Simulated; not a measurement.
CaH$_{5}$PSi

```xyz
8

Ca   -0.3194    0.5337    1.6160
P    -1.8818    2.6090    2.6143
Si    0.7208   -1.7150    0.0034
H     0.8935   -3.0134    0.7559
H     2.0824   -1.4861   -0.6093
H    -0.1356   -2.1036   -1.1776
H    -1.6682    2.0479    3.9235
H    -0.6733    3.3882    2.6959
```

Geometry: PBE0-D3(BJ)/def2-SVP.

Computed with isolated molecule in a Gaussian basis; Kohn-Sham density functional theory, functional PBE0.

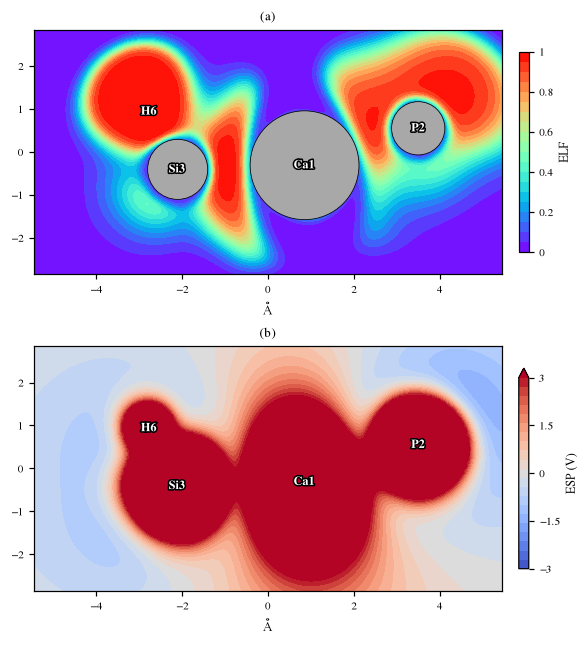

Figure 1. (a) ELF; (b) molecular electrostatic potential on the plane of atoms P2, Ca1 and Si3. Grey discs cover the atomic cores in the ELF map.

Describe what can be read from this map.

- Atoms in the plane: Ca, P, Si and H.
- Ca–P (2.78 Å): the ELF peaks at about 0.90 in the valence shell of P, 1.0 Å from its nucleus, and is about 0.60 at the midpoint.
- Ca–Si (2.96 Å): the ELF peaks at about 1 in the valence shell of Si, 1.1 Å from its nucleus, and is about 0.80 at the midpoint.
- Si–H (1.51 Å): the ELF climbs to about 1 towards the hydrogen, as it does in any bond to H.
- In this plane, outside the dense part of the molecule, the potential is most negative (−1.4 V) near P2.

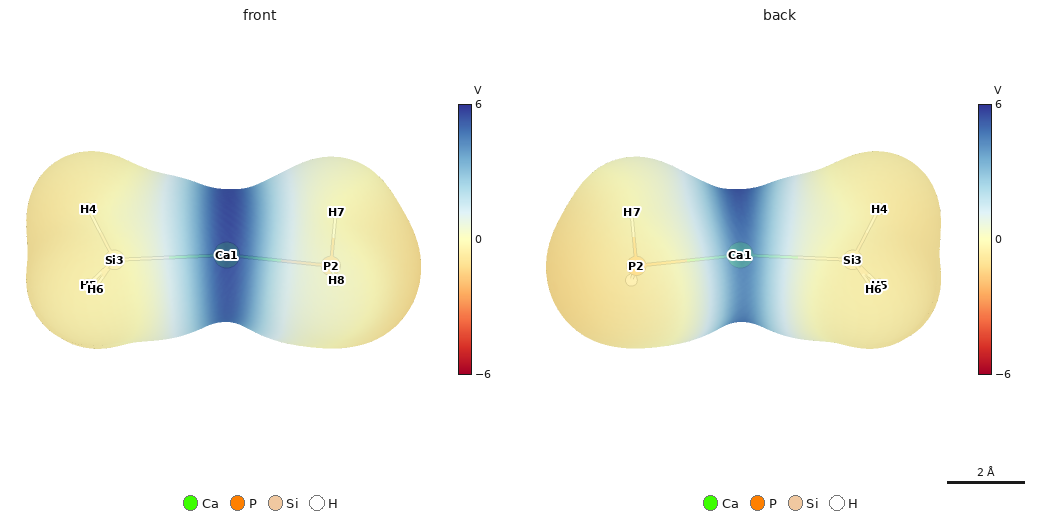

Figure 2. The molecular electrostatic potential painted on the density surface at 0.001 e/bohr³, seen from the front and from behind; the colour scale runs from red (negative) to blue (positive).

Describe the electrostatic potential map.

The most negative region (about −1.2 V) lies over P2, the most positive (about +5.6 V) over Ca1.

What dipole moment does the calculation give?

Its dipole moment is 2.22 D.

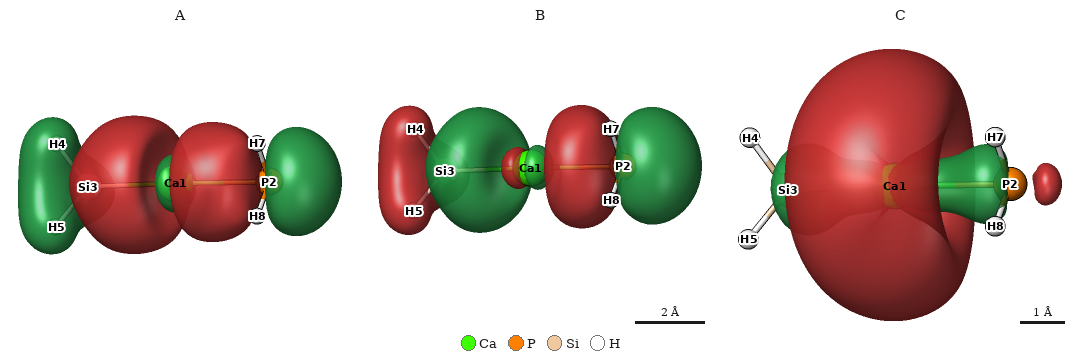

Figure 3. Three frontier orbitals at ±0.05 Å⁻³ᐟ² (green and red are the two phases), in no order.

Which picture is the HOMO−1, the HOMO and the LUMO?

A is the HOMO−1 (−6.65 eV). It lies mainly on Si3 (about 35 %), P2 (about 30 %) and Ca1 (about 25 %). B is the HOMO (−5.66 eV). It lies mainly on P2 (about 45 %), Si3 (about 25 %) and Ca1 (about 15 %). C is the LUMO (−2.11 eV). It lies mainly on Ca1 (about 85 %), P2 (about 5 %) and Si3 (about 5 %).

What is the HOMO–LUMO gap?

3.55 eV between the orbital energies.

Time and hardware: the run behind this (8 atoms in its input) needed 20 s (wall time) on one thread of AMD EPYC (Zen 3). Launch command: `dft run input.yaml --threads 1 --pin off --max-ram 2610MiB --events-out events.jsonl --progress --plain --runs-dir runs`. The host was shared with other jobs. The program was a development build.
